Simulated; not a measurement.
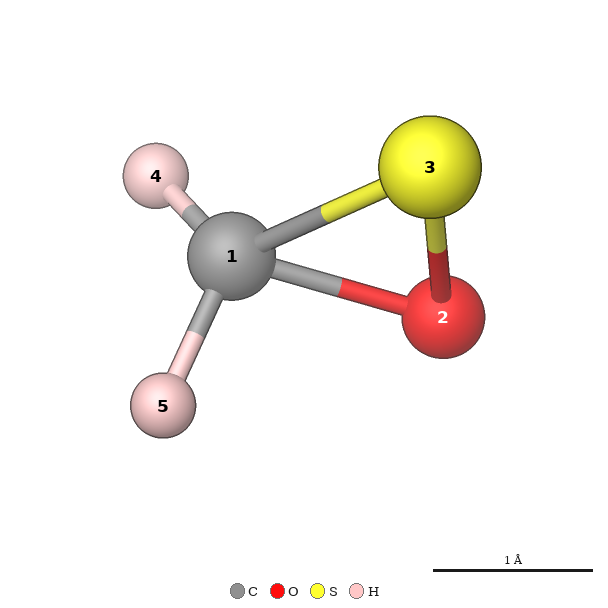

Source: calculation with the program.

Orthographic view. Atoms fade into the background with distance from the viewer. Geometry: atoms displaced at random (about 0.09 Å) from a stationary point of PBE0-D4.

Give the geometry as a Z-matrix, atoms in numerical order, with these reference atoms: 2 to 1; 3 to 2, 1; 4 to 1, 2, 3; 5 to 1, 4, 2.

```
C  
O    1   1.419
S    2   1.729   1    68.9
H    1   0.959   2   118.5   3   121.7
H    1   1.085   4   117.6   2  -122.7
```

The PBE-D4/def2-TZVPP run behind this (5 atoms in its input) took 1.1 s of wall time on 2 threads (processor not recorded). The program was a development build.
